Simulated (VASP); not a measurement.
# Pd: surface energy and work function by face, part 2 of 4

Which face of Pd is cheapest, and which holds its electrons hardest?

VASP 6.6.1; PBE; plane waves and PAW (Pd).

So far. Step 3 (The bulk reference, job self-consistent run, k-mesh …): The run ends at a pressure of -0.34 GPa.

## Step 4: Relaxing the slab, 7 atoms, face Pd(111)

System of this step: Pd(111). The cell holds 7 atoms: 7 Pd. Its edges and angles: a = 2.785 Å, b = 2.785 Å, c = 28.643 Å, α = 90.0°, β = 90.0°, γ = 60.0°. It derives from Pd. 7 layers of fcc Pd, cut at this functional's lattice. Vacuum lies along c.

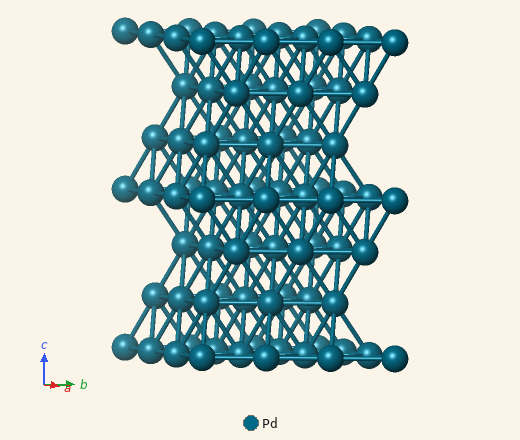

The cell of this step (palladium blue). 3×3×1 cells are drawn. Some periodic images of atoms are drawn too.

All atoms relax at the fixed cell.

Contents of INCAR:

```
SYSTEM = Pd
PREC = Normal
ENCUT = 320
EDIFF = 1E-05
NELM = 120
ISMEAR = 1
SIGMA = 0.15
LREAL = .FALSE.
ALGO = Fast
GGA = PE
NBANDS = 43
LASPH = .TRUE.
LORBIT = 11
LWAVE = .FALSE.
LCHARG = .FALSE.
KPAR = 4
IBRION = 2
NSW = 40
ISIF = 2
EDIFFG = -0.03
POTIM = 0.4
MAXMIX = 40
```

Contents of POSCAR:

```
Pd
1.0
    2.7848476653      0.0000000000      0.0000000000
    1.3924238326      2.4117488238      0.0000000000
    0.0000000000      0.0000000000     28.6429115827
Pd
7
Direct
    0.0000000000      0.0000000000      0.2618448900
    0.3333333300      0.3333333300      0.3412299300
    0.6666666700      0.6666666700      0.4206149600
    0.0000000000      0.0000000000      0.5000000000
    0.3333333300      0.3333333300      0.5793850400
    0.6666666700      0.6666666700      0.6587700700
    0.0000000000      0.0000000000      0.7381551100
```

Contents of KPOINTS:

```
Automatic mesh
0
Gamma
12 12 1
0 0 0
```

The projector-augmented-wave data sets are Pd (PBE family, release 64).

Launch:

```console
$ mpirun -np 4 vasp_std
```

The log of the run:

```text
[banner, memory and clock lines left out]
running    4 mpi-ranks, on    1 nodes
 distrk:  each k-point on    1 cores,    4 groups
 distr:  one band on    1 cores,    1 groups

 POSCAR found type information on POSCAR Pd
 POSCAR found :  1 types and       7 ions
 LDA part: xc-table for (Slater+PW92), standard interpolation
 POSCAR, INCAR and KPOINTS ok, starting setup
 FFT: planning ... GRIDC
 FFT: planning ... GRID_SOFT
 FFT: planning ... GRID
 WAVECAR not read
 entering main loop
       N       E                     dE             d eps       ncg     rms          rms(c)
DAV:   1     0.349904246587E+03    0.34990E+03   -0.26635E+04  1674   0.101E+03
DAV:   2    -0.229435653262E+02   -0.37285E+03   -0.35819E+03  1917   0.266E+02
DAV:   3    -0.367715113224E+02   -0.13828E+02   -0.12903E+02  1839   0.489E+01
DAV:   4    -0.372056628530E+02   -0.43415E+00   -0.42795E+00  1879   0.840E+00
DAV:   5    -0.372173615836E+02   -0.11699E-01   -0.11692E-01  1850   0.143E+00    0.172E+01
RMM:   6    -0.355278923206E+02    0.16895E+01   -0.53234E+00  1644   0.128E+01    0.875E+00
RMM:   7    -0.391886855932E+02   -0.36608E+01   -0.18811E+00  1641   0.580E+00    0.156E+01
RMM:   8    -0.365333709774E+02    0.26553E+01   -0.12887E+00  1649   0.517E+00    0.109E+01
RMM:   9    -0.359345682664E+02    0.59880E+00   -0.71087E-01  1643   0.375E+00    0.674E+00
RMM:  10    -0.356416798483E+02    0.29289E+00   -0.62289E-01  1649   0.368E+00    0.461E+00
RMM:  11    -0.354689130184E+02    0.17277E+00   -0.25648E-01  1644   0.258E+00    0.190E+00
RMM:  12    -0.354328112506E+02    0.36102E-01   -0.13677E-02  1635   0.588E-01    0.743E-01
RMM:  13    -0.354305446795E+02    0.22666E-02   -0.27109E-03  1645   0.206E-01    0.635E-01
RMM:  14    -0.354278338867E+02    0.27108E-02   -0.28801E-03  1655   0.234E-01    0.348E-01
RMM:  15    -0.354269902957E+02    0.84359E-03   -0.15452E-03  1649   0.181E-01    0.168E-01
RMM:  16    -0.354271290829E+02   -0.13879E-03   -0.51982E-04  1648   0.844E-02    0.275E-01
RMM:  17    -0.354266556573E+02    0.47343E-03   -0.15237E-04  1625   0.536E-02    0.437E-02
RMM:  18    -0.354267848220E+02   -0.12916E-03   -0.11179E-04  1536   0.419E-02    0.609E-02
RMM:  19    -0.354269247577E+02   -0.13994E-03   -0.51627E-05  1248   0.307E-02    0.164E-02
RMM:  20    -0.354270343241E+02   -0.10957E-03   -0.23149E-05  1031   0.153E-02    0.374E-02
RMM:  21    -0.354271237059E+02   -0.89382E-04   -0.25433E-05  1007   0.175E-02    0.119E-02
RMM:  22    -0.354271564108E+02   -0.32705E-04   -0.81935E-06   919   0.892E-03    0.995E-03
RMM:  23    -0.354271819614E+02   -0.25551E-04   -0.25325E-06   741   0.545E-03    0.386E-03
RMM:  24    -0.354272069431E+02   -0.24982E-04   -0.72978E-07   357   0.350E-03    0.358E-03
RMM:  25    -0.354272215764E+02   -0.14633E-04   -0.12907E-06   530   0.424E-03    0.470E-03
RMM:  26    -0.354272241942E+02   -0.26178E-05   -0.42480E-07   287   0.296E-03
   1 F= -.35427224E+02 E0= -.35423378E+02  d E =-.354272E+02
 curvature:   0.00 expect dE= 0.000E+00 dE for cont linesearch  0.000E+00
 trial: gam= 0.00000 g(F)=  0.282E-03 g(S)=  0.000E+00 ort = 0.000E+00 (trialstep = 0.100E+01)
 search vector abs. value=  0.282E-03
 bond charge predicted
       N       E                     dE             d eps       ncg     rms          rms(c)
DAV:   1    -0.354273740126E+02   -0.15244E-03   -0.64897E-02  1685   0.103E+00    0.369E-02
RMM:   2    -0.354273928661E+02   -0.18853E-04   -0.68124E-04  1643   0.151E-01    0.723E-02
RMM:   3    -0.354274278056E+02   -0.34940E-04   -0.13401E-04  1582   0.604E-02    0.296E-02
RMM:   4    -0.354274349035E+02   -0.70979E-05   -0.29515E-05  1037   0.283E-02
   2 F= -.35427435E+02 E0= -.35423580E+02  d E =-.210709E-03
 trial-energy change:   -0.000211  1 .order   -0.000188   -0.000282   -0.000093
 step:   1.4935(harm=  1.4935)  dis= 0.00304  next Energy=   -35.427435 (dE=-0.211E-03)
 reached required accuracy - stopping structural energy minimisation
```

It took 14 s on 4 MPI ranks of Intel Xeon 6975P-C (Granite Rapids), shared host; peak memory 0.7 GiB; 48 s of CPU time.

Parts of OUTCAR (step 4):

```text
  LATTYP: Found a hexagonal cell.
 ALAT       =     2.7848476653
 C/A-ratio  =    10.2852705159

 Subroutine GETGRP returns: Found 12 space group operations
 (whereof 12 operations were pure point group operations)

The static configuration has the point symmetry D_3d.

 Found     19 irreducible k-points:

   k-points           NKPTS =     19   k-points in BZ     NKDIM =     19   number of bands    NBANDS=     43

   dimension x,y,z NGX =    12 NGY =   12 NGZ =  126
   dimension x,y,z NGXF=    24 NGYF=   24 NGZF=  252

   ENCUT  =  320.0 eV  23.52 Ry    4.85 a.u.   4.06  4.06 41.78*2*pi/ulx,y,z

   NELECT =      70.0000    total number of electrons

 E-fermi :   2.7640

 k-point     1 :       0.0000    0.0000    0.0000
  band No.  band energies     occupation
    ...
     37       2.4320      2.00755
     38       2.6109      2.05427
     39       2.6110      2.05424
     40       2.7332      1.33945
     41       2.7333      1.33925
     42       3.7870     -0.00000
     43       4.1765     -0.00000

 k-point     2 :       0.0833   -0.0000    0.0000
  band No.  band energies     occupation
    ...
     36       2.2235      2.00000
     37       2.3274      2.00031
     38       2.5751      2.07056
     39       2.6171      2.04569
     40       2.7443      1.22007
     41       3.3828     -0.00000
     42       4.4434     -0.00000
     43       4.9594     -0.00000

  Total       -2.4264280     -2.4264280     -0.6202688      0.0000000      0.0000000      0.0000000
  in kB      -20.2081853    -20.2081853     -5.1658269      0.0000000      0.0000000      0.0000000
  external PRESSURE =     -15.1940658 kB  Pullay stress =       0.0000000 kB

  energy-cutoff  :      320.00
  volume of cell :      192.38
      direct lattice vectors                 reciprocal lattice vectors
     2.784847665  0.000000000  0.000000000     0.359086069 -0.207318438  0.000000000
     1.392423833  2.411748824  0.000000000     0.000000000  0.414636877  0.000000000
     0.000000000  0.000000000 28.642911583     0.000000000  0.000000000  0.034912652

 POSITION                                       TOTAL-FORCE (eV/Angst)
 -----------------------------------------------------------------------------------
      1.39242      2.41175      7.49886         0.000000      0.000000     -0.009739
      1.39242      0.80392      9.77586        -0.000000     -0.000000      0.017509
      2.78485      1.60783     12.04762        -0.000000     -0.000000      0.009880
      2.78485      0.00000     14.32146        -0.000000      0.000000     -0.000000
      1.39242      0.80392     16.59529        -0.000000      0.000000     -0.009880
      2.78485      1.60783     18.86706         0.000000      0.000000     -0.017509
      1.39242      2.41175     21.14405         0.000000     -0.000000      0.009739
 -----------------------------------------------------------------------------------
    total drift:                                0.000000      0.000000      0.000000

  FREE ENERGIE OF THE ION-ELECTRON SYSTEM (eV)
  ---------------------------------------------------
  free  energy   TOTEN  =       -35.4274349035 eV

  energy  without entropy=      -35.4158697410  energy(sigma->0) =      -35.42357985

 total charge
# of ion       s       p       d       tot
------------------------------------------
    1        0.454   0.326   8.469   9.250
    2        0.469   0.442   8.435   9.345
    3        0.473   0.444   8.438   9.355
    4        0.477   0.444   8.438   9.359
    5        0.473   0.444   8.438   9.355
    6        0.469   0.442   8.435   9.345
    7        0.454   0.326   8.469   9.250
--------------------------------------------------
tot          3.270   2.868  59.122  65.259

[... 1 part as in an earlier step ...]

[... 7 further parts left out ...]
```

CONTCAR:

```
Pd
   1.00000000000000
     2.7848476653000001    0.0000000000000000    0.0000000000000000
     1.3924238326000000    2.4117488238000000    0.0000000000000000
     0.0000000000000000    0.0000000000000000   28.6429115826999983
  Pd
     7
Direct
     0.0000000000000000    1.0000000000000000    0.2618052202793432
     0.3333333300000021    0.3333333300000021    0.3413010699112664
     0.6666666699999979    0.6666666699999979    0.4206144640307127
     1.0000000000000000    0.0000000000000000    0.5000000000000000
     0.3333333300000021    0.3333333300000021    0.5793855359692872
     0.6666666699999979    0.6666666699999979    0.6586989300887336
     0.0000000000000000    1.0000000000000000    0.7381947797206568
```

The run keeps the 12 symmetry operations of its start, so it cannot find a distortion of lower symmetry.

Hardly anything moved in the relaxation; the energy changed by under 0.2 meV an atom.

Numbers from this step:

```
electronic cycles       : 30
electrons               : 70
free energy (TOTEN)     : -35.43 eV
energy at zero smearing : -35.42 eV
Fermi energy            : 2.764 eV
```

The run ended after 2 ionic steps, 0.000 eV below its first step, once the forces on the free atoms met EDIFFG = -0.03.

## Step 5: Vacuum level and density of states, 7 atoms, face Pd(111)

A static run writes the electrostatic potential without exchange and correlation (LVHAR), which is flat in the vacuum and gives the level to count from. The dipole correction cancels the field that unlike faces would set up across the vacuum.

Contents of INCAR:

```
SYSTEM = Pd
PREC = Normal
ENCUT = 320
EDIFF = 1E-06
NELM = 120
ISMEAR = 1
SIGMA = 0.15
LREAL = .FALSE.
ALGO = Fast
GGA = PE
NBANDS = 43
LASPH = .TRUE.
LORBIT = 11
LWAVE = .FALSE.
LCHARG = .TRUE.
KPAR = 4
IDIPOL = 3
LDIPOL = .TRUE.
DIPOL = 0.5 0.5 0.5
LVHAR = .TRUE.
LVACPOTAV = .TRUE.
NEDOS = 1500
```

Contents of POSCAR:

```
Pd
1.0
    2.7848476653      0.0000000000      0.0000000000
    1.3924238326      2.4117488238      0.0000000000
    0.0000000000      0.0000000000     28.6429115827
Pd
7
Direct
    0.0000000000      0.0000000000      0.2618052203
    0.3333333300      0.3333333300      0.3413010699
    0.6666666700      0.6666666700      0.4206144640
    0.0000000000      0.0000000000      0.5000000000
    0.3333333300      0.3333333300      0.5793855360
    0.6666666700      0.6666666700      0.6586989301
    0.0000000000      0.0000000000      0.7381947797
```

KPOINTS is that of step 4.

Launch:

```console
$ mpirun -np 4 vasp_std
```

The log of the run:

```text
[... set-up lines as in an earlier step ...]
 entering main loop
       N       E                     dE             d eps       ncg     rms          rms(c)
DAV:   1     0.349870862298E+03    0.34987E+03   -0.26634E+04  1674   0.101E+03
DAV:   2    -0.229406166001E+02   -0.37281E+03   -0.35816E+03  1917   0.266E+02
DAV:   3    -0.367730321070E+02   -0.13832E+02   -0.12907E+02  1839   0.489E+01
DAV:   4    -0.372053932755E+02   -0.43236E+00   -0.42623E+00  1871   0.840E+00
DAV:   5    -0.372170816516E+02   -0.11688E-01   -0.11682E-01  1858   0.143E+00    0.172E+01
RMM:   6    -0.355281698321E+02    0.16889E+01   -0.53233E+00  1647   0.128E+01    0.875E+00
RMM:   7    -0.393222847915E+02   -0.37941E+01   -0.18964E+00  1737   0.581E+00    0.159E+01
RMM:   8    -0.364860655233E+02    0.28362E+01   -0.13260E+00  1799   0.523E+00    0.108E+01
RMM:   9    -0.359582427007E+02    0.52782E+00   -0.73780E-01  1752   0.379E+00    0.685E+00
RMM:  10    -0.356369807113E+02    0.32126E+00   -0.62003E-01  1718   0.368E+00    0.457E+00
RMM:  11    -0.354711291909E+02    0.16585E+00   -0.25664E-01  1671   0.257E+00    0.195E+00
RMM:  12    -0.354328843410E+02    0.38245E-01   -0.14669E-02  1673   0.609E-01    0.733E-01
RMM:  13    -0.354315009298E+02    0.13834E-02   -0.28947E-03  1741   0.214E-01    0.695E-01
RMM:  14    -0.354278657889E+02    0.36351E-02   -0.29451E-03  1777   0.238E-01    0.292E-01
RMM:  15    -0.354271948252E+02    0.67096E-03   -0.15469E-03  1748   0.174E-01    0.166E-01
RMM:  16    -0.354273856594E+02   -0.19083E-03   -0.51879E-04  1780   0.855E-02    0.286E-01
RMM:  17    -0.354268752386E+02    0.51042E-03   -0.15450E-04  1780   0.536E-02    0.512E-02
RMM:  18    -0.354269786428E+02   -0.10340E-03   -0.10710E-04  1814   0.416E-02    0.576E-02
RMM:  19    -0.354271391708E+02   -0.16053E-03   -0.55352E-05  1813   0.305E-02    0.169E-02
RMM:  20    -0.354272403507E+02   -0.10118E-03   -0.22107E-05  1651   0.147E-02    0.387E-02
RMM:  21    -0.354273348977E+02   -0.94547E-04   -0.26739E-05  1841   0.183E-02    0.135E-02
RMM:  22    -0.354273703066E+02   -0.35409E-04   -0.86991E-06  1390   0.904E-03    0.873E-03
RMM:  23    -0.354273971057E+02   -0.26799E-04   -0.23896E-06  1165   0.501E-03    0.370E-03
RMM:  24    -0.354274218585E+02   -0.24753E-04   -0.10340E-06  1055   0.366E-03    0.354E-03
RMM:  25    -0.354274369240E+02   -0.15065E-04   -0.13773E-06  1074   0.365E-03    0.576E-03
RMM:  26    -0.354274396214E+02   -0.26974E-05   -0.32452E-07   806   0.180E-03    0.372E-03
RMM:  27    -0.354274401908E+02   -0.56942E-06   -0.10426E-07   465   0.115E-03
 -----------------------------------------------------------------------------
|                                                                             |
|           W    W    AA    RRRRR   N    N  II  N    N   GGGG   !!!           |
|           W    W   A  A   R    R  NN   N  II  NN   N  G    G  !!!           |
|           W    W  A    A  R    R  N N  N  II  N N  N  G       !!!           |
|           W WW W  AAAAAA  RRRRR   N  N N  II  N  N N  G  GGG   !            |
|           WW  WW  A    A  R   R   N   NN  II  N   NN  G    G                |
|           W    W  A    A  R    R  N    N  II  N    N   GGGG   !!!           |
|                                                                             |
|     Did not find any points to average over, which means that no vacuum     |
|     field-free region was found. Please increase the size of  your cell     |
|     in the dimension of the dipole correction to obtain accurate            |
|     workfunction values.                                                    |
|                                                                             |
 -----------------------------------------------------------------------------

   1 F= -.35427440E+02 E0= -.35423588E+02  d E =-.115566E-01
```

Wall time 13 s (4 MPI ranks); peak memory 0.69 GiB; 43 s of CPU time.

From OUTCAR (step 5):

```text
   NELECT =      70.0000    total number of electrons

 dipolmoment           0.000000      0.000000     -0.000000 electrons x Angstroem

 E-fermi :   2.7643

 k-point     1 :       0.0000    0.0000    0.0000
  band No.  band energies     occupation
    ...
     37       2.4321      2.00753
     38       2.6117      2.05365
     39       2.6117      2.05362
     40       2.7335      1.33907
     41       2.7335      1.33887
     42       3.7877     -0.00000
     43       4.1770     -0.00000

  Total       -2.4467156     -2.4467156     -0.6304431      0.0000000      0.0000000      0.0000000
  in kB      -20.3771479    -20.3771479     -5.2505618      0.0000000      0.0000000      0.0000000
  external PRESSURE =     -15.3349525 kB  Pullay stress =       0.0000000 kB

 POSITION                                       TOTAL-FORCE (eV/Angst)
 -----------------------------------------------------------------------------------
      0.00000      0.00000      7.49886        -0.000000     -0.000000     -0.014509
      1.39242      0.80392      9.77586         0.000000     -0.000000      0.028772
      2.78485      1.60783     12.04762        -0.000000     -0.000000      0.009037
      0.00000      0.00000     14.32146        -0.000000     -0.000000      0.000000
      1.39242      0.80392     16.59529         0.000000      0.000000     -0.009037
      2.78485      1.60783     18.86706        -0.000000      0.000000     -0.028772
      0.00000      0.00000     21.14405         0.000000      0.000000      0.014509
 -----------------------------------------------------------------------------------
    total drift:                                0.000000      0.000000      0.000000

  FREE ENERGIE OF THE ION-ELECTRON SYSTEM (eV)
  ---------------------------------------------------
  free  energy   TOTEN  =       -35.4274401908 eV

  energy  without entropy=      -35.4158835606  energy(sigma->0) =      -35.42358798

 vacuum level on the upper side and lower side of the slab         7.989         7.989

[... 7 parts as in an earlier step ...]

[... 10 further parts left out ...]
```

This step gave:

* electronic cycles: 27
* dipole moment: 0, 0, 0 e·Å
* vacuum levels: 8.029, 8.029 eV
* work functions of the upper and lower face: 5.265, 5.265 eV

The planar average of the electrostatic potential oscillates, so the rows of the table below give means over windows of 2.27 Å about each position, cut where the curve ends. Its maxima inside the range that stand out by 2 % of the span (Å: eV): 8.6: 1.59, 10.9: 1.34, 13.2: 1.35, 15.5: 1.35, 17.7: 1.34, 20.0: 1.59. Its minima: 7.5: -19.5, 9.8: -19.6, 12.0: -19.6, 14.3: -19.6, 16.6: -19.6, 18.9: -19.6, 21.1: -19.5.

Zero at the Fermi level. The planar average of the electrostatic potential by height; means over each step:

```
height (Å)  planar average of the electrostatic potential (eV)
      1.14                                                5.26
      3.41                                                5.26
      5.68                                                3.78
      7.95                                               -8.96
     10.22                                               -9.19
     12.49                                               -9.20
     14.76                                               -9.20
     17.03                                               -9.21
     19.30                                               -9.09
     21.57                                               -8.00
     23.84                                                5.14
     26.11                                                5.26
     28.38                                                5.26
```

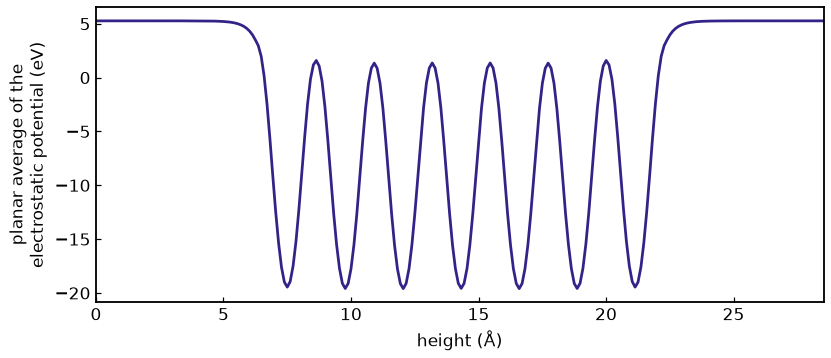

Planar average of the electrostatic potential against height.

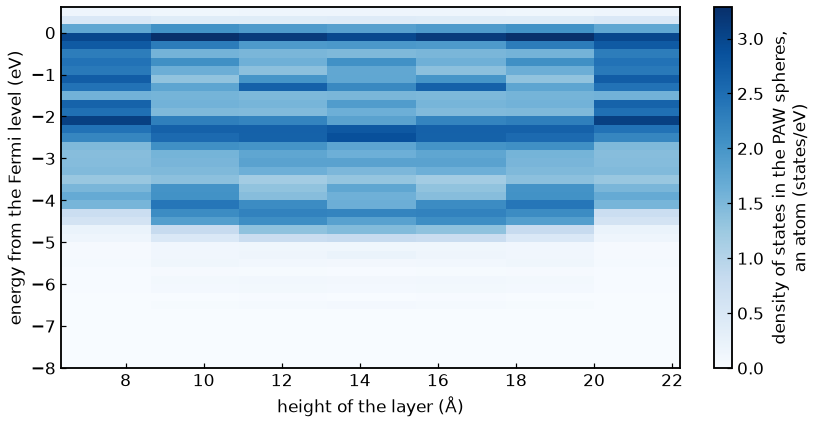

Density of states in the PAW spheres, an atom over height of the layer and energy from the Fermi level.

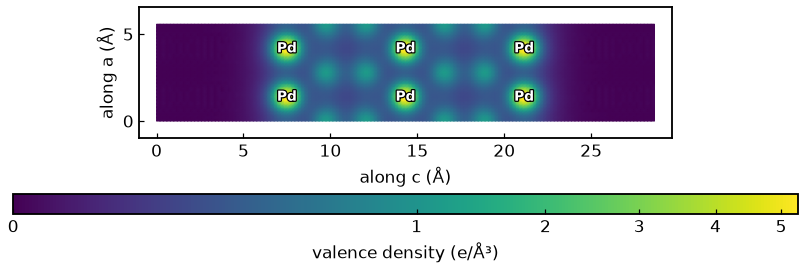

Valence density in the ca plane at fractional y = 0.000, with atoms of Pd within 0.2 Å of it. It is the smooth field of the valence electrons, not physical close to the nuclei. The map starts off the cell's origin, so that atoms lie inside it. The colour scale is stretched toward low values.

The map of layer states is cut here 0.5 eV above the Fermi level, so it leaves out the states above that.

The vacuum level lies 5.26 eV above the Fermi level at the upper face; both faces agree, as the slab has next to no dipole.

The program found no field-free point at its default tolerance, and its printed vacuum level lies off the flat part of the planar average, by -0.04 eV at the upper face; the levels here are read from the flat part.

On this mesh the fine structure of the density of states is sampling noise, and high empty states may be cut by the number of bands.

(Part 2 of 4 ends here.)

[Lines on the potential files, build, host, timing and source positions are cut from VASP's logs without a mark.]

[Logs are printed without paths, hosts, clocks, repeated set-up lines and the standing remarks that a program may print on its own settings, such as how far it seeks lower states.]

[Hosts, paths, dates, database ids (printed as entryN), source tags and the programs' standing remarks are cut or masked in the printed files.]

[Runs that stopped without an error message from VASP are left out.]

[In band tables of VASP the shares of atoms and orbitals are scaled to a sum of 1 inside the atoms' spheres.]
